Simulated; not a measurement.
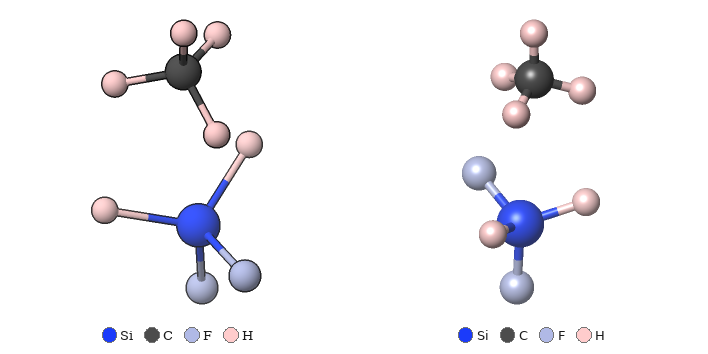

The same structure drawn twice, from different directions.

Computed geometry: PBE0-D4/def2-TZVP optimisation. No frequency run is at hand to confirm it as a minimum.

Description:

The species is CH₆F₂Si. Judged by distances it falls into 2 fragments: F2H2Si, CH4. This geometry has Cs symmetry. Coordination: 1 Si tetrahedral; 1 C tetrahedral.

Run time: the PBE0-D4/def2-TZVP run behind this (10 atoms in its input) took 56 s (wall time) on 4 threads of Arm Neoverse V1. The host was shared with other jobs. The program was a development build.
